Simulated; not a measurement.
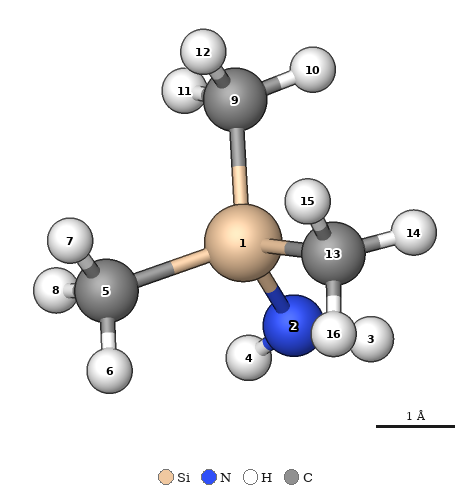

*The starting structure (ball-and-stick view, seen at an oblique angle; atoms are numbered from 1 in the order of the input).*

Bond lengths as drawn: C–H 1.10 Å, C–Si 1.92 Å, H–N 1.02 Å and N–Si 1.78 Å.

**Run report: C₃H₁₁NSi, molecular dynamics (part 1 of 6)**

C₃H₁₁NSi, computed with RKS PBE-D4/6-31G.

It belongs to a series of runs on one base structure; here: dynamics from the start. Figures and captions count atoms from 1; the log counts them from 0 in places.

### The program's output
```
Engine: dft, x86_64-unknown-linux-gnu
Functional definition: PBE
  parameter kappa = 0.804
  parameter beta = 0.06672455060314922
  exchange = pbe_x(kappa = kappa, mu = beta*pi^2/3)
  correlation = pbe_c(beta = beta)
1074 factors; integrals over basis functions are off by at most 1.6e-4 eV
mean field evaluation 1: about -12626.1749 eV, gradient 9.5e1 eV
mean field evaluation 2: about -12597.7109 eV, gradient 1.3e2 eV
mean field evaluation 4: about -12646.4380 eV, gradient 8.8e0 eV
mean field evaluation 8: about -12646.6090 eV, gradient 1.6e-1 eV
mean field -12646.60907119 eV, -464.7543111866 hartree, gradient 2.7e-5 eV, S^2 0.000000; 0 other end points of the search recorded, 0 dependent functions left out
the calculation of the forces begins
reference -12646.60910083 eV, -464.7543122760 hartree; 25, 25 occupied and 46, 46 virtual orbitals, 1074 factors
md step     0: t =     0.00 fs  T =   300.0 K  F+E_penalty+E_count = -12646.93767884 eV  E_kin = 0.542892 eV  conserved = -12646.39478684 eV  (24 SCF iters)
these checks for a lower state are left out or cut short: starts, cluster_reference, orbital_swaps, neighbouring_geometries, increment
1074 factors; integrals over basis functions are off by at most 1.7e-4 eV
mean field evaluation 16: about -12646.5460 eV, gradient 2.2e0 eV
mean field -12646.55259467 eV, -464.7522357129 hartree, gradient 5.2e-5 eV, S^2 0.000000; 0 other end points of the search recorded, 0 dependent functions left out
the calculation of the forces begins
reference -12646.55262432 eV, -464.7522368027 hartree; 25, 25 occupied and 46, 46 virtual orbitals, 1074 factors
md step     1: t =     1.00 fs  T =   271.0 K  F+E_penalty+E_count = -12646.88094851 eV  E_kin = 0.490329 eV  conserved = -12646.39061986 eV  (24 SCF iters, 3 dispersion substeps)
[... from here on the SCF iterations and repeated set-up lines of each step are left out, up to the last step ...]
md step     2: t =     2.00 fs  T =   217.1 K  F+E_penalty+E_count = -12646.77541446 eV  E_kin = 0.392797 eV  conserved = -12646.38261775 eV  (24 SCF iters, 3 dispersion substeps)
md step     3: t =     3.00 fs  T =   195.0 K  F+E_penalty+E_count = -12646.73543000 eV  E_kin = 0.352839 eV  conserved = -12646.38259081 eV  (24 SCF iters, 3 dispersion substeps)
md step     4: t =     4.00 fs  T =   206.8 K  F+E_penalty+E_count = -12646.76342803 eV  E_kin = 0.374210 eV  conserved = -12646.38921793 eV  (24 SCF iters, 3 dispersion substeps)
md step     5: t =     5.00 fs  T =   206.5 K  F+E_penalty+E_count = -12646.76544321 eV  E_kin = 0.373651 eV  conserved = -12646.39179201 eV  (23 SCF iters, 3 dispersion substeps)
md step     6: t =     6.00 fs  T =   172.0 K  F+E_penalty+E_count = -12646.69969996 eV  E_kin = 0.311306 eV  conserved = -12646.38839375 eV  (24 SCF iters, 3 dispersion substeps)
md step     7: t =     7.00 fs  T =   127.8 K  F+E_penalty+E_count = -12646.61488498 eV  E_kin = 0.231207 eV  conserved = -12646.38367801 eV  (23 SCF iters, 3 dispersion substeps)
md step     8: t =     8.00 fs  T =   110.4 K  F+E_penalty+E_count = -12646.58224340 eV  E_kin = 0.199871 eV  conserved = -12646.38237247 eV  (24 SCF iters, 3 dispersion substeps)
md step     9: t =     9.00 fs  T =   130.1 K  F+E_penalty+E_count = -12646.62121331 eV  E_kin = 0.235507 eV  conserved = -12646.38570637 eV  (24 SCF iters, 3 dispersion substeps)
md step    10: t =    10.00 fs  T =   161.4 K  F+E_penalty+E_count = -12646.68205822 eV  E_kin = 0.292118 eV  conserved = -12646.38994002 eV  (24 SCF iters, 3 dispersion substeps)
md step    11: t =    11.00 fs  T =   171.8 K  F+E_penalty+E_count = -12646.70170087 eV  E_kin = 0.310977 eV  conserved = -12646.39072361 eV  (24 SCF iters, 3 dispersion substeps)
md step    12: t =    12.00 fs  T =   155.9 K  F+E_penalty+E_count = -12646.66941109 eV  E_kin = 0.282199 eV  conserved = -12646.38721241 eV  (24 SCF iters, 3 dispersion substeps)
md step    13: t =    13.00 fs  T =   140.6 K  F+E_penalty+E_count = -12646.63795544 eV  E_kin = 0.254370 eV  conserved = -12646.38358539 eV  (24 SCF iters, 3 dispersion substeps)
md step    14: t =    14.00 fs  T =   150.5 K  F+E_penalty+E_count = -12646.65793191 eV  E_kin = 0.272388 eV  conserved = -12646.38554365 eV  (23 SCF iters, 3 dispersion substeps)
md step    15: t =    15.00 fs  T =   174.6 K  F+E_penalty+E_count = -12646.70470129 eV  E_kin = 0.316014 eV  conserved = -12646.38868727 eV  (24 SCF iters, 3 dispersion substeps)
md step    16: t =    16.00 fs  T =   189.0 K  F+E_penalty+E_count = -12646.73143622 eV  E_kin = 0.342054 eV  conserved = -12646.38938229 eV  (24 SCF iters, 3 dispersion substeps)
md step    17: t =    17.00 fs  T =   184.2 K  F+E_penalty+E_count = -12646.72247618 eV  E_kin = 0.333361 eV  conserved = -12646.38911505 eV  (24 SCF iters, 3 dispersion substeps)
md step    18: t =    18.00 fs  T =   164.7 K  F+E_penalty+E_count = -12646.68435298 eV  E_kin = 0.297994 eV  conserved = -12646.38635888 eV  (23 SCF iters, 3 dispersion substeps)
md step    19: t =    19.00 fs  T =   153.2 K  F+E_penalty+E_count = -12646.66019107 eV  E_kin = 0.277236 eV  conserved = -12646.38295555 eV  (24 SCF iters, 3 dispersion substeps)
md step    20: t =    20.00 fs  T =   172.6 K  F+E_penalty+E_count = -12646.69724125 eV  E_kin = 0.312411 eV  conserved = -12646.38483029 eV  (26 SCF iters, 3 dispersion substeps)
md step    21: t =    21.00 fs  T =   207.9 K  F+E_penalty+E_count = -12646.76693786 eV  E_kin = 0.376204 eV  conserved = -12646.39073411 eV  (24 SCF iters, 3 dispersion substeps)
md step    22: t =    22.00 fs  T =   215.8 K  F+E_penalty+E_count = -12646.78363463 eV  E_kin = 0.390561 eV  conserved = -12646.39307400 eV  (23 SCF iters, 3 dispersion substeps)
md step    23: t =    23.00 fs  T =   180.6 K  F+E_penalty+E_count = -12646.71485580 eV  E_kin = 0.326754 eV  conserved = -12646.38810196 eV  (24 SCF iters, 3 dispersion substeps)
md step    24: t =    24.00 fs  T =   139.2 K  F+E_penalty+E_count = -12646.63401740 eV  E_kin = 0.251958 eV  conserved = -12646.38205894 eV  (24 SCF iters, 3 dispersion substeps)
md step    25: t =    25.00 fs  T =   134.3 K  F+E_penalty+E_count = -12646.62696752 eV  E_kin = 0.243048 eV  conserved = -12646.38391937 eV  (24 SCF iters, 3 dispersion substeps)
md step    26: t =    26.00 fs  T =   154.1 K  F+E_penalty+E_count = -12646.66873029 eV  E_kin = 0.278832 eV  conserved = -12646.38989830 eV  (24 SCF iters, 3 dispersion substeps)
md step    27: t =    27.00 fs  T =   154.8 K  F+E_penalty+E_count = -12646.67167871 eV  E_kin = 0.280152 eV  conserved = -12646.39152629 eV  (23 SCF iters, 3 dispersion substeps)
md step    28: t =    28.00 fs  T =   122.1 K  F+E_penalty+E_count = -12646.60852380 eV  E_kin = 0.220899 eV  conserved = -12646.38762478 eV  (24 SCF iters, 3 dispersion substeps)
md step    29: t =    29.00 fs  T =    85.1 K  F+E_penalty+E_count = -12646.53672985 eV  E_kin = 0.154034 eV  conserved = -12646.38269613 eV  (24 SCF iters, 3 dispersion substeps)
md step    30: t =    30.00 fs  T =    81.3 K  F+E_penalty+E_count = -12646.52946307 eV  E_kin = 0.147054 eV  conserved = -12646.38240926 eV  (24 SCF iters, 3 dispersion substeps)
md step    31: t =    31.00 fs  T =   112.5 K  F+E_penalty+E_count = -12646.59069037 eV  E_kin = 0.203581 eV  conserved = -12646.38710962 eV  (24 SCF iters, 3 dispersion substeps)
md step    32: t =    32.00 fs  T =   144.2 K  F+E_penalty+E_count = -12646.65171238 eV  E_kin = 0.260886 eV  conserved = -12646.39082595 eV  (24 SCF iters, 3 dispersion substeps)
md step    33: t =    33.00 fs  T =   147.9 K  F+E_penalty+E_count = -12646.65734248 eV  E_kin = 0.267726 eV  conserved = -12646.38961643 eV  (24 SCF iters, 3 dispersion substeps)
md step    34: t =    34.00 fs  T =   132.5 K  F+E_penalty+E_count = -12646.62532310 eV  E_kin = 0.239687 eV  conserved = -12646.38563590 eV  (24 SCF iters, 3 dispersion substeps)
md step    35: t =    35.00 fs  T =   127.1 K  F+E_penalty+E_count = -12646.61421153 eV  E_kin = 0.229980 eV  conserved = -12646.38423188 eV  (24 SCF iters, 3 dispersion substeps)
md step    36: t =    36.00 fs  T =   142.1 K  F+E_penalty+E_count = -12646.64432326 eV  E_kin = 0.257091 eV  conserved = -12646.38723198 eV  (24 SCF iters, 3 dispersion substeps)
md step    37: t =    37.00 fs  T =   157.7 K  F+E_penalty+E_count = -12646.67477614 eV  E_kin = 0.285365 eV  conserved = -12646.38941131 eV  (24 SCF iters, 3 dispersion substeps)
md step    38: t =    38.00 fs  T =   156.6 K  F+E_penalty+E_count = -12646.67226842 eV  E_kin = 0.283407 eV  conserved = -12646.38886142 eV  (24 SCF iters, 3 dispersion substeps)
md step    39: t =    39.00 fs  T =   140.3 K  F+E_penalty+E_count = -12646.64164716 eV  E_kin = 0.253908 eV  conserved = -12646.38773950 eV  (24 SCF iters, 3 dispersion substeps)
md step    40: t =    40.00 fs  T =   119.3 K  F+E_penalty+E_count = -12646.60164199 eV  E_kin = 0.215853 eV  conserved = -12646.38578922 eV  (24 SCF iters, 3 dispersion substeps)
md step    41: t =    41.00 fs  T =   109.3 K  F+E_penalty+E_count = -12646.58203820 eV  E_kin = 0.197780 eV  conserved = -12646.38425841 eV  (24 SCF iters, 3 dispersion substeps)
md step    42: t =    42.00 fs  T =   120.8 K  F+E_penalty+E_count = -12646.60414630 eV  E_kin = 0.218604 eV  conserved = -12646.38554270 eV  (25 SCF iters, 3 dispersion substeps)
md step    43: t =    43.00 fs  T =   143.2 K  F+E_penalty+E_count = -12646.64809467 eV  E_kin = 0.259070 eV  conserved = -12646.38902421 eV  (23 SCF iters, 3 dispersion substeps)
md step    44: t =    44.00 fs  T =   150.3 K  F+E_penalty+E_count = -12646.66287707 eV  E_kin = 0.271978 eV  conserved = -12646.39089915 eV  (23 SCF iters, 3 dispersion substeps)
md step    45: t =    45.00 fs  T =   131.4 K  F+E_penalty+E_count = -12646.62516268 eV  E_kin = 0.237753 eV  conserved = -12646.38740934 eV  (24 SCF iters, 3 dispersion substeps)
md step    46: t =    46.00 fs  T =   113.0 K  F+E_penalty+E_count = -12646.58750924 eV  E_kin = 0.204454 eV  conserved = -12646.38305534 eV  (24 SCF iters, 3 dispersion substeps)
md step    47: t =    47.00 fs  T =   124.9 K  F+E_penalty+E_count = -12646.61115875 eV  E_kin = 0.226068 eV  conserved = -12646.38509124 eV  (24 SCF iters, 3 dispersion substeps)
md step    48: t =    48.00 fs  T =   154.0 K  F+E_penalty+E_count = -12646.66841123 eV  E_kin = 0.278613 eV  conserved = -12646.38979848 eV  (24 SCF iters, 3 dispersion substeps)
md step    49: t =    49.00 fs  T =   164.7 K  F+E_penalty+E_count = -12646.68907866 eV  E_kin = 0.298119 eV  conserved = -12646.39095987 eV  (24 SCF iters, 3 dispersion substeps)
md step    50: t =    50.00 fs  T =   146.5 K  F+E_penalty+E_count = -12646.65300082 eV  E_kin = 0.265145 eV  conserved = -12646.38785610 eV  (24 SCF iters, 3 dispersion substeps)
md step    51: t =    51.00 fs  T =   123.4 K  F+E_penalty+E_count = -12646.60680430 eV  E_kin = 0.223227 eV  conserved = -12646.38357722 eV  (24 SCF iters, 3 dispersion substeps)
md step    52: t =    52.00 fs  T =   126.6 K  F+E_penalty+E_count = -12646.61282425 eV  E_kin = 0.229045 eV  conserved = -12646.38377957 eV  (24 SCF iters, 3 dispersion substeps)
md step    53: t =    53.00 fs  T =   153.7 K  F+E_penalty+E_count = -12646.66696582 eV  E_kin = 0.278119 eV  conserved = -12646.38884633 eV  (24 SCF iters, 3 dispersion substeps)
md step    54: t =    54.00 fs  T =   168.5 K  F+E_penalty+E_count = -12646.69655259 eV  E_kin = 0.304892 eV  conserved = -12646.39166026 eV  (24 SCF iters, 3 dispersion substeps)
md step    55: t =    55.00 fs  T =   150.7 K  F+E_penalty+E_count = -12646.66125438 eV  E_kin = 0.272752 eV  conserved = -12646.38850218 eV  (24 SCF iters, 3 dispersion substeps)
md step    56: t =    56.00 fs  T =   123.5 K  F+E_penalty+E_count = -12646.60747862 eV  E_kin = 0.223503 eV  conserved = -12646.38397514 eV  (24 SCF iters, 3 dispersion substeps)
md step    57: t =    57.00 fs  T =   119.2 K  F+E_penalty+E_count = -12646.60042815 eV  E_kin = 0.215720 eV  conserved = -12646.38470831 eV  (24 SCF iters, 3 dispersion substeps)
md step    58: t =    58.00 fs  T =   133.6 K  F+E_penalty+E_count = -12646.63060238 eV  E_kin = 0.241731 eV  conserved = -12646.38887151 eV  (24 SCF iters, 3 dispersion substeps)
md step    59: t =    59.00 fs  T =   137.7 K  F+E_penalty+E_count = -12646.63896970 eV  E_kin = 0.249266 eV  conserved = -12646.38970366 eV  (24 SCF iters, 3 dispersion substeps)
md step    60: t =    60.00 fs  T =   123.6 K  F+E_penalty+E_count = -12646.61067412 eV  E_kin = 0.223652 eV  conserved = -12646.38702242 eV  (24 SCF iters, 3 dispersion substeps)
md step    61: t =    61.00 fs  T =   109.4 K  F+E_penalty+E_count = -12646.58292649 eV  E_kin = 0.197957 eV  conserved = -12646.38496979 eV  (24 SCF iters, 3 dispersion substeps)
md step    62: t =    62.00 fs  T =   111.3 K  F+E_penalty+E_count = -12646.58670248 eV  E_kin = 0.201401 eV  conserved = -12646.38530137 eV  (24 SCF iters, 3 dispersion substeps)
md step    63: t =    63.00 fs  T =   127.7 K  F+E_penalty+E_count = -12646.61785632 eV  E_kin = 0.231087 eV  conserved = -12646.38676955 eV  (25 SCF iters, 3 dispersion substeps)
md step    64: t =    64.00 fs  T =   147.7 K  F+E_penalty+E_count = -12646.65485166 eV  E_kin = 0.267348 eV  conserved = -12646.38750319 eV  (24 SCF iters, 3 dispersion substeps)
md step    65: t =    65.00 fs  T =   164.4 K  F+E_penalty+E_count = -12646.68537869 eV  E_kin = 0.297523 eV  conserved = -12646.38785610 eV  (24 SCF iters, 3 dispersion substeps)
md step    66: t =    66.00 fs  T =   174.5 K  F+E_penalty+E_count = -12646.70389821 eV  E_kin = 0.315756 eV  conserved = -12646.38814264 eV  (24 SCF iters, 3 dispersion substeps)
md step    67: t =    67.00 fs  T =   177.9 K  F+E_penalty+E_count = -12646.70905572 eV  E_kin = 0.321976 eV  conserved = -12646.38707928 eV  (24 SCF iters, 3 dispersion substeps)
md step    68: t =    68.00 fs  T =   182.5 K  F+E_penalty+E_count = -12646.71652861 eV  E_kin = 0.330179 eV  conserved = -12646.38634998 eV  (24 SCF iters, 3 dispersion substeps)
md step    69: t =    69.00 fs  T =   193.3 K  F+E_penalty+E_count = -12646.73707397 eV  E_kin = 0.349812 eV  conserved = -12646.38726198 eV  (24 SCF iters, 3 dispersion substeps)
md step    70: t =    70.00 fs  T =   204.2 K  F+E_penalty+E_count = -12646.75803902 eV  E_kin = 0.369533 eV  conserved = -12646.38850640 eV  (24 SCF iters, 3 dispersion substeps)
md step    71: t =    71.00 fs  T =   204.4 K  F+E_penalty+E_count = -12646.75903550 eV  E_kin = 0.369896 eV  conserved = -12646.38913953 eV  (24 SCF iters, 3 dispersion substeps)
md step    72: t =    72.00 fs  T =   189.4 K  F+E_penalty+E_count = -12646.73050518 eV  E_kin = 0.342800 eV  conserved = -12646.38770492 eV  (24 SCF iters, 3 dispersion substeps)
md step    73: t =    73.00 fs  T =   170.8 K  F+E_penalty+E_count = -12646.69408686 eV  E_kin = 0.309035 eV  conserved = -12646.38505235 eV  (24 SCF iters, 3 dispersion substeps)
md step    74: t =    74.00 fs  T =   166.6 K  F+E_penalty+E_count = -12646.68668813 eV  E_kin = 0.301416 eV  conserved = -12646.38527169 eV  (24 SCF iters, 3 dispersion substeps)
md step    75: t =    75.00 fs  T =   174.8 K  F+E_penalty+E_count = -12646.70459038 eV  E_kin = 0.316245 eV  conserved = -12646.38834504 eV  (23 SCF iters, 3 dispersion substeps)
md step    76: t =    76.00 fs  T =   174.1 K  F+E_penalty+E_count = -12646.70462506 eV  E_kin = 0.315088 eV  conserved = -12646.38953742 eV  (24 SCF iters, 3 dispersion substeps)
md step    77: t =    77.00 fs  T =   156.5 K  F+E_penalty+E_count = -12646.67027619 eV  E_kin = 0.283122 eV  conserved = -12646.38715406 eV  (24 SCF iters, 3 dispersion substeps)
md step    78: t =    78.00 fs  T =   139.8 K  F+E_penalty+E_count = -12646.63748577 eV  E_kin = 0.253025 eV  conserved = -12646.38446119 eV  (24 SCF iters, 3 dispersion substeps)
md step    79: t =    79.00 fs  T =   143.1 K  F+E_penalty+E_count = -12646.64484039 eV  E_kin = 0.258897 eV  conserved = -12646.38594327 eV  (24 SCF iters, 3 dispersion substeps)
md step    80: t =    80.00 fs  T =   155.8 K  F+E_penalty+E_count = -12646.67134912 eV  E_kin = 0.281949 eV  conserved = -12646.38939970 eV  (24 SCF iters, 3 dispersion substeps)
md step    81: t =    81.00 fs  T =   154.1 K  F+E_penalty+E_count = -12646.66799977 eV  E_kin = 0.278923 eV  conserved = -12646.38907673 eV  (24 SCF iters, 3 dispersion substeps)
md step    82: t =    82.00 fs  T =   139.0 K  F+E_penalty+E_count = -12646.63735258 eV  E_kin = 0.251600 eV  conserved = -12646.38575241 eV  (24 SCF iters, 3 dispersion substeps)
md step    83: t =    83.00 fs  T =   133.4 K  F+E_penalty+E_count = -12646.62579415 eV  E_kin = 0.241416 eV  conserved = -12646.38437778 eV  (24 SCF iters, 3 dispersion substeps)
md step    84: t =    84.00 fs  T =   147.4 K  F+E_penalty+E_count = -12646.65321340 eV  E_kin = 0.266721 eV  conserved = -12646.38649204 eV  (26 SCF iters, 3 dispersion substeps)
md step    85: t =    85.00 fs  T =   166.3 K  F+E_penalty+E_count = -12646.68962560 eV  E_kin = 0.300903 eV  conserved = -12646.38872304 eV  (24 SCF iters, 3 dispersion substeps)
md step    86: t =    86.00 fs  T =   173.9 K  F+E_penalty+E_count = -12646.70280585 eV  E_kin = 0.314606 eV  conserved = -12646.38819938 eV  (24 SCF iters, 3 dispersion substeps)
md step    87: t =    87.00 fs  T =   173.9 K  F+E_penalty+E_count = -12646.70082012 eV  E_kin = 0.314754 eV  conserved = -12646.38606594 eV  (24 SCF iters, 3 dispersion substeps)
md step    88: t =    88.00 fs  T =   182.3 K  F+E_penalty+E_count = -12646.71541358 eV  E_kin = 0.329849 eV  conserved = -12646.38556466 eV  (24 SCF iters, 3 dispersion substeps)
md step    89: t =    89.00 fs  T =   202.5 K  F+E_penalty+E_count = -12646.75419505 eV  E_kin = 0.366441 eV  conserved = -12646.38775397 eV  (24 SCF iters, 3 dispersion substeps)
md step    90: t =    90.00 fs  T =   218.0 K  F+E_penalty+E_count = -12646.78467725 eV  E_kin = 0.394462 eV  conserved = -12646.39021575 eV  (24 SCF iters, 3 dispersion substeps)
md step    91: t =    91.00 fs  T =   211.6 K  F+E_penalty+E_count = -12646.77208793 eV  E_kin = 0.382840 eV  conserved = -12646.38924792 eV  (24 SCF iters, 3 dispersion substeps)
md step    92: t =    92.00 fs  T =   189.6 K  F+E_penalty+E_count = -12646.72971750 eV  E_kin = 0.343187 eV  conserved = -12646.38653056 eV  (23 SCF iters, 3 dispersion substeps)
md step    93: t =    93.00 fs  T =   170.5 K  F+E_penalty+E_count = -12646.69500108 eV  E_kin = 0.308597 eV  conserved = -12646.38640412 eV  (24 SCF iters, 3 dispersion substeps)
md step    94: t =    94.00 fs  T =   157.1 K  F+E_penalty+E_count = -12646.67187550 eV  E_kin = 0.284376 eV  conserved = -12646.38749952 eV  (24 SCF iters, 3 dispersion substeps)
md step    95: t =    95.00 fs  T =   142.4 K  F+E_penalty+E_count = -12646.64519928 eV  E_kin = 0.257755 eV  conserved = -12646.38744466 eV  (24 SCF iters, 3 dispersion substeps)
md step    96: t =    96.00 fs  T =   125.8 K  F+E_penalty+E_count = -12646.61437526 eV  E_kin = 0.227586 eV  conserved = -12646.38678892 eV  (24 SCF iters, 3 dispersion substeps)
```

Cost: the PBE-D4/6-31G dynamics run behind this (16 atoms in its input) took 43 min on 2 threads of Intel Xeon at 2.5 GHz (Skylake/Cascade Lake), with a peak memory of 0.17 GiB. Command: `dft run input.yaml --threads 2 --pin off --max-ram 3072MiB --backend cpu --events-out ev --progress --plain --runs-dir out`. The host was shared with other jobs. The program was a development build.
